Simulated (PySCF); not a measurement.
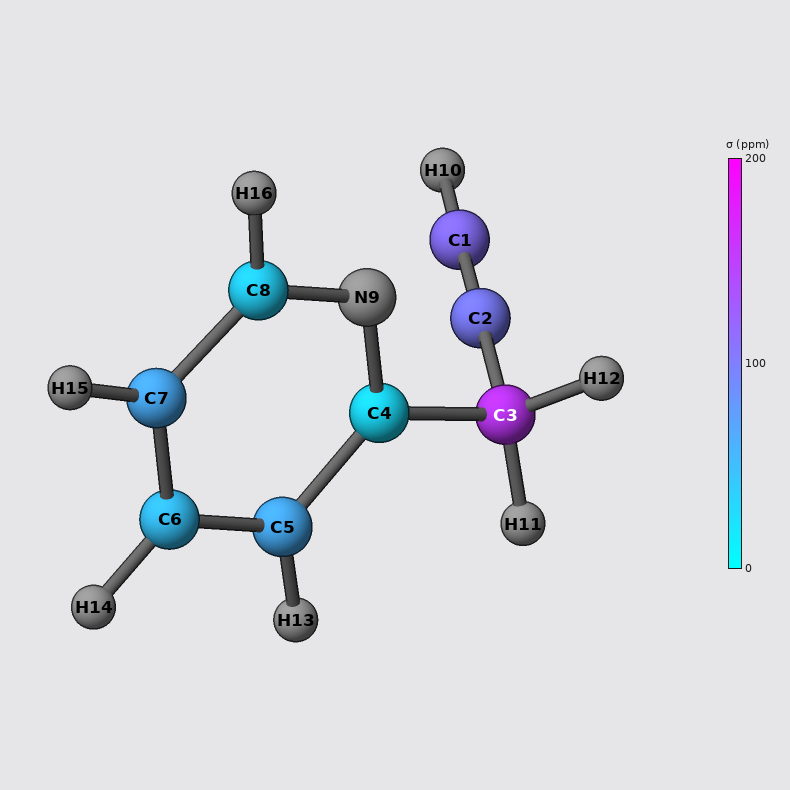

Atoms are coloured by their isotropic NMR shieldings (C only, the others grey). Geometry: an image of a reaction path computed with GFN2-xTB, not a minimum. Method: GIAO PBE0/pcSseg-1 NMR shielding, non-relativistic, gas phase (PySCF 2.14.0).

Give the isotropic NMR shieldings of the C atoms atom by atom.

| atom | σ (ppm) |
| --- | --- |
| C1 | 109.5 |
| C2 | 100.0 |
| C3 | 154.9 |
| C4 | 23.1 |
| C5 | 58.9 |
| C6 | 44.2 |
| C7 | 60.5 |
| C8 | 31.1 |

Cost: the PBE0/pcSseg-1 NMR shielding run behind this (16 atoms in its input) needed 28 s of wall time on one thread of Intel Xeon Platinum 8488C, with a peak memory of 0.84 GiB. The host was shared with other jobs.
